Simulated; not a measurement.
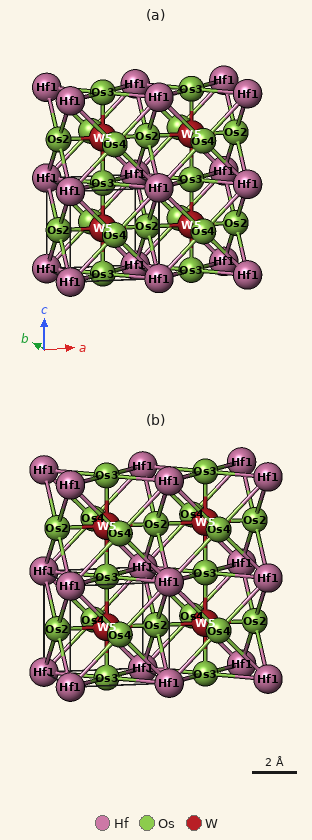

The structure of crystalline HfOs$_{3}$W (a generated structure, set up in Pm-3m) (coarse preliminary run) before (top) and after (bottom) a relaxation, at one scale.

A ball-and-stick model of the cell of the calculation, repeated 2 × 1 × 2 with one cell outlined, seen slightly off an axis.

The calculation used DFT PBE, scalar-relativistic, plane waves, PAW.

The input:
```yaml
crystal:
  lattice:
    - [4.20006218, 0.0, 0.0]
    - [0.0, 4.20006218, 0.0]
    - [0.0, 0.0, 4.20006218]
  atoms:
    - { symbol: Hf, position: [0.0, 0.0, 0.0] }
    - { symbol: Os, position: [0.0, 0.5, 0.5] }
    - { symbol: Os, position: [0.5, 0.5, 0.0] }
    - { symbol: Os, position: [0.5, 0.0, 0.5] }
    - { symbol: W, position: [0.5, 0.5, 0.5] }
basis:
  ecutwfc: 420
kpoints:
  mp_grid: { grid: [4, 4, 4] }
hamiltonian:
  xc: pbe
scf:
  occupations: { method: gaussian, width: 0.1 }
  lower_state_search: "off"
output:
  forces: true
  stress: true
  eigenvalues: true
relax:
  adjacent_minimum: "off"
  f_tol: 0.04
  max_steps: 70
  cell: { stress_tol: 0.4 }
```

Command:
```bash
dft run input.yaml --threads 1 --pin off --max-ram 2048MiB --backend cpu --events-out ev --progress --plain --runs-dir out
```

> What changed between the two?

No atom moves by more than 0.005 Å relative to the cell. The volume changes by +38.7 %, with a = b = c 4.200 → 4.684 Å (+11.5 %). Among the contacts that change: Hf1–Os2 2.970 → 3.312 Å, Os2–W5 2.100 → 2.342 Å. The space group stays Pm-3m (No. 221). After 5 accepted moves (7 points after the start) the energy has fallen by 1614 meV per atom. All forces vanish by symmetry, so only the cell relaxes. The pressure goes from 121.11 to 0.12 GPa. At 2 points the geometry stayed and the basis and grid were re-selected for the new cell (energy shift of 12.9 meV per atom at most each time).

Limits of the set-up: the k-point mesh may be coarse for a cell with partly filled bands.

Cost: the PBE cell relaxation behind this (5 atoms in its input) needed 25 s (wall time) on one thread of Arm Neoverse V2, with a peak memory of 0.41 GiB. The host was shared with other jobs. The program was a development build.
